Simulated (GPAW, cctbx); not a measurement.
# ZnSnPPt4: deformation density and structure factors from DFT

Question: by how much does bonding change the X-ray structure factors of ZnSnPPt4, how firmly does DFT give the change, and what does a routine refinement make of it?

The cell comes from substitution in a known structure type and wasn't matched to any measured phase. All numbers below are calculated.

## Step 1: Relax the structure

The density hangs on the geometry, so cell and atoms are relaxed first, with the symmetry held. The cutoff is set higher than for the density because stress converges slowly with plane waves.

Settings: GPAW 26.7.0, PBE, 570 eV, 5×5×3 k-points (along the axes of the calculation cell), Fermi–Dirac width 0.1 eV, BFGS to 0.03 eV/Å.

```text
cell
1.0
     4.028000000    0.000000000    0.000000000
     0.000000000    4.028000000    0.000000000
     0.000000000    0.000000000    7.314000000
Pt Sn Zn P
4 1 1 1
Direct
0.500000000 0.000000000 0.719200000
0.500000000 0.000000000 0.280800000
0.000000000 0.500000000 0.719200000
0.000000000 0.500000000 0.280800000
0.000000000 0.000000000 0.000000000
0.500000000 0.500000000 0.000000000
0.000000000 0.000000000 0.500000000
```

```console
$ OMP_NUM_THREADS=1 mpirun -n 4 gpaw python run.py > gpaw.log
```

```text
BFGS:    0      -38.204942        0.827002
BFGS:    1      -38.219244        0.776057
BFGS:    2      -38.294712        0.249905
BFGS:    3      -38.297080        0.199729
...
BFGS:   10      -38.338401        0.050736
BFGS:   11      -38.339313        0.051208
BFGS:   12      -38.339889        0.026971
cell  4.0492 4.0492 6.9666  90.00 90.00 90.00
volume 114.226 A^3, largest force 0.001 eV/A, largest stress 0.26 GPa
```

After 12 steps the volume has changed by -3.7 % and the energy by -0.135 eV; the largest stress left is 0.26 GPa. It took 2.7 min on 4 cores of Arm Neoverse V2 (shared host), peak memory 1.3 GiB.

Relaxed structure: P4/mmm (no. 123), a = 4.0492 Å, b = 4.0492 Å, c = 6.9666 Å, α = 90.00°, β = 90.00°, γ = 90.00°.

| atom | mult. | x | y | z |
| --- | --- | --- | --- | --- |
| Pt1 | 4 | 1/2 | 0 | 0.7139 |
| Sn1 | 1 | 0 | 0 | 0 |
| Zn1 | 1 | 1/2 | 1/2 | 0 |
| P1 | 1 | 0 | 0 | 1/2 |

## Step 2: The all-electron density

X-rays see the whole electron density, so the PAW density is rebuilt with its core regions. Subtracting spherical free atoms from the same code cancels the cores and leaves the deformation density Δρ, the part due to bonding.

Settings: PBE, 450 eV, 6×6×4 k-points (along the axes of the calculation cell), Fermi–Dirac width 0.1 eV; primitive cell of 7 atoms.

```console
$ OMP_NUM_THREADS=1 mpirun -n 4 gpaw python run.py > gpaw.log
```

```text
|iter:   1|       0s |  -39.663953 | +0.57 |       |
|iter:   2|       2s |  -39.395850 | -0.68 | -1.25 |
|iter:   3|       4s |  -38.208567 | -1.06 | -1.30 |
...
|iter:  10|      15s |  -38.107009c| -6.05 | -4.42c|
|iter:  11|      17s |  -38.107010c| -6.73 | -4.91c|
|iter:  12|      18s |  -38.107010c| -7.43c| -5.47c|
```

```text
grid (40, 40, 70)  electrons 407.000  moved by bonding 1.571 e
deformation density beyond 0.5 A of the nuclei: max 0.108, min -0.245 e/A^3
atom        x       y       z   Voronoi charge  moment
Pt1    0.5000  0.0000  0.7139     -0.006       0.00
Pt2    0.5000  0.0000  0.2861     -0.006       0.00
Pt3    0.0000  0.5000  0.7139     -0.006       0.00
Pt4    0.0000  0.5000  0.2861     -0.006       0.00
Sn5    0.0000  0.0000  0.0000      0.040       0.00
Zn6    0.5000  0.5000  0.0000      0.117       0.00
P 7    0.0000  0.0000  0.5000     -0.135       0.00
mean inner potential of superposed free atoms 27.482 V
total magnetic moment 0.000 muB
```

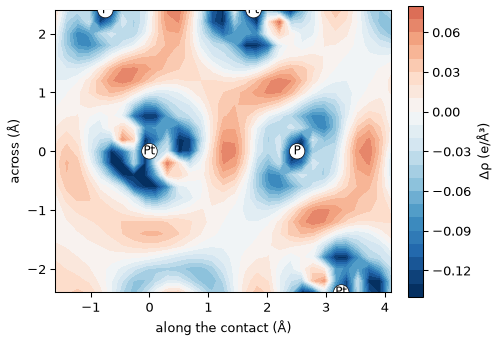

Deformation density in a plane through the shortest contact of the Pt atom at the origin; red gains electrons, blue loses them.

P gains most (-0.14 e) and Zn loses most (+0.12 e), which isn't the order of electronegativity: valence and coordination count too, and Voronoi cells cut space at the midplane whatever the atoms' sizes. Such charges fall far short of formal ones, since overlapping free atoms already put density on their neighbours. Along the shortest contact from the Pt atom at the map's origin, Pt–P at 2.51 Å, Δρ is +0.07 e/Å³ at the midpoint and highest, +0.07, 1.38 Å from Pt (points within 0.5 Å of a nucleus left out): a modest build-up. At the midpoints of other shortest contacts it is +0.04 (Pt–Sn, 2.84 Å), +0.03 (Pt–Zn, 2.84 Å), +0.05 (Pt–Pt, 2.86 Å) and 0.00 (Sn–Zn, 2.86 Å) e/Å³. Point values carry grid noise of about 0.01 e/Å³. The run needed 12 iterations, 25 s.

## Step 3: From the density to structure factors

The Fourier components of Δρ, added to those of the free atoms, give the static X-ray structure factors; the Mott–Bethe relation turns them into the Fourier components V of the potential that fast electrons feel.

```text
static structure factors of the conventional cell: F in electrons, V (Mott-Bethe) in volts
   h  k  l      d  |F| table  |F| free   |F| DFT   change   |V| free  |V| DFT  change %
   0  0  1  6.9666     5.349     5.291     5.329    0.038     0.397    0.471     18.8
   1  0  0  4.0492    30.265    30.282    30.313    0.030     3.104    3.084     -0.6
   1  0  1  3.5008     5.530     5.528     5.569    0.042     0.259    0.280      7.9
   0  0  2  3.4833   172.941   172.697   172.733    0.037     6.239    6.221     -0.3
   1  1  0  2.8632   195.403   195.238   195.030   -0.208     7.159    7.227      1.0
   1  1  1  2.6483   115.430   115.316   114.993   -0.323     5.564    5.655      1.6
   1  0  2  2.6407    26.844    26.928    27.023    0.095     2.259    2.232     -1.2
   0  0  3  2.3222   216.702   216.479   215.814   -0.666     9.659    9.803      1.5
   1  1  2  2.2119   302.786   302.531   301.839   -0.692    14.327   14.463      0.9
   2  0  0  2.0246   319.866   319.530   318.860   -0.671    14.387   14.498      0.8
   1  0  3  2.0144     5.642     5.741     5.837    0.095     0.121    0.136     12.9
   2  0  1  1.9442     5.432     5.544     5.464   -0.080     0.069    0.057    -17.5
   2  1  0  1.8109    23.404    23.534    23.474   -0.060     1.509    1.517      0.5
   1  1  3  1.8036   102.943   102.945   102.665   -0.280     3.677    3.714      1.0
```

The largest X-ray change is -0.69 e on 112, 0.2 % of |F|. For electrons V goes as (Z − F)/g², so a change of F counts against Z − F, which is small at low angle and wherever the atoms' terms cancel: |V| of 001 moves by +18.8 % (0.40 to 0.47 V) against +0.7 % in |F|. The last three rows still change by up to 0.28 e; the table stops while the angles are still low. The tabulated Hartree–Fock atoms differ from the free DFT atoms by up to 0.34 e, so the choice of reference atom matters too.

## Step 4: How cheap can the run be?

Cutoff and k-mesh: one is changed at a time, to find what the result needs.

| run | ΔF 112 (e) | ΔF 200 (e) | ΔF 003 (e) | q(P) (e) | moved (e) | time |
| --- | --- | --- | --- | --- | --- | --- |
| 450 eV 6×6×4 | -0.692 | -0.671 | -0.666 | -0.135 | 1.571 | 25 s |
| 250 eV 6×6×4 | -0.728 | -0.705 | -0.733 | -0.135 | 1.899 | 14 s |
| 350 eV 6×6×4 | -0.697 | -0.678 | -0.678 | -0.138 | 1.596 | 21 s |
| 750 eV 6×6×4 | -0.692 | -0.671 | -0.668 | -0.133 | 1.570 | 61 s |
| 450 eV 2×2×1 | -0.658 | -0.566 | -0.782 | -0.109 | 1.595 | 8.3 s |
| 450 eV 3×3×2 | -0.721 | -0.662 | -0.748 | -0.140 | 1.649 | 10 s |

Within 0.01 e of the base on all three: 750 eV 6×6×4. The largest error, 0.116 e, comes with 450 eV 2×2×1. The moved charge is off by up to 21 % among these runs. Times are from shared hosts.

## Step 5: Refining ordinary atoms against data with bonding

Routine crystallography fits spherical atoms. To see the bias, intensities are simulated from tabulated atoms plus the DFT change ΔF, so that bonding alone can misfit (3790 reflections of the full sphere, merged to the counts below, to 0.5 Å, 1 % proportional noise plus counting noise, assumed isotropic U as listed, Δρ smeared by the mean U) and refined with cctbx over different ranges.

```
                    range  data      R1  GooF  U Pt1 (true 0.0045)  U Sn1 (true 0.0054)  U Zn1 (true 0.0065)  U P1 (true 0.0082)  largest shift (Å)  Δρ max, min (e/Å³)
                 all data   333  0.0038  1.01               0.0045               0.0054               0.0064              0.0082             0.0000         0.77, -0.67
 low resolution, d > 0.84    86  0.0030  0.99               0.0045               0.0054               0.0063              0.0078             0.0001         0.31, -0.29
     high order, d < 0.75   218  0.0046  1.03               0.0045               0.0054               0.0064              0.0083             0.0000         0.74, -0.51
occupancies free, d > 0.7   137  0.0031  0.93               0.0045               0.0054               0.0062              0.0076             0.0001         0.34, -0.32
```

With all data GooF is 1.01, so at this noise the bonding hardly shows; the top residual peak lies 0.55 Å from Sn and 2.49 Å from Pt. No U is off by more than 3 s.u. at low resolution. With Pt1 held at 1 and the scale free, the other occupancies refine to Sn1 1.001(0.002), Zn1 0.994(0.003) and P1 0.993(0.006), within three s.u. of full.

## Step 6: Answer

Bonding moves 1.57 e in the primitive cell of ZnSnPPt4 and changes the structure factors of the conventional cell in the table above by at most 0.69 e (112, 0.2 %), and among reflections above 2 % of the strongest by up to 0.4 % (102). The shortest bond, Pt–P, has Δρ = +0.07 e/Å³ at its midpoint. Within 0.01 e of the base on all three: 750 eV 6×6×4. The largest error, 0.116 e, comes with 450 eV 2×2×1. The moved charge is off by up to 21 % among these runs. With all data GooF is 1.01, so at this noise the bonding hardly shows. Limits: static density, frozen cores, no spin–orbit coupling.

[Outputs are excerpts: Python notices, other lines and further rows are left out; steps that failed or that the build refused (PBEsol, TPSS) are not shown.]

[Logs are printed without paths, hosts, clocks, repeated set-up lines and the standing remarks that a program may print on its own settings, such as how far it seeks lower states.]
